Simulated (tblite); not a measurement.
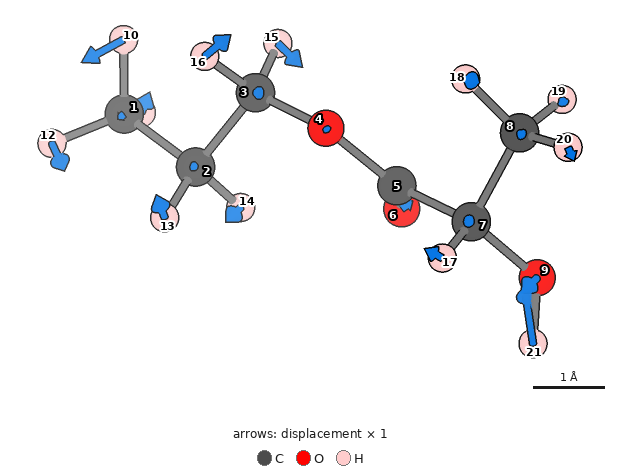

This is a relaxation of C6H12O3. The starting structure is drawn; blue arrows show the displacements, at their true length. The two geometries are superimposed by the best rigid fit.

Style: ball-and-stick. Shown at a tilt.

Level of theory: GFN2-xTB geometry optimisation, gas phase (tblite). 

Atoms of which element are displaced furthest, and by how much?

Hydrogen: up to 1.28 Å, against 0.46 Å for oxygen.

What did the optimiser do to the structure, and how much energy did it gain?

The largest move after the best rigid fit is that of an H atom, 1.28 Å. Largest moves by element: H 1.28 Å, O 0.46 Å, C 0.20 Å. Near-neighbour distances that change, for instance: C–O 1.399 → 1.325 Å, C–O 1.253 → 1.206 Å, C–H 1.129 → 1.091 Å, C–O 1.397 → 1.431 Å. Among the angles between lasting bonds that change: O–C–H 116.6° → 109.1°, C–C–H 103.5° → 110.9°, O–C–C 118.0° → 112.4°. Among other motions, groups turn about C–O by about 135°, C–C by about 50°, C–O by about 25°. After 98 geometry steps the energy has fallen by 1.108 eV. Cost: 1.1 s on 1 thread of Arm Neoverse N1, with other jobs on the host.
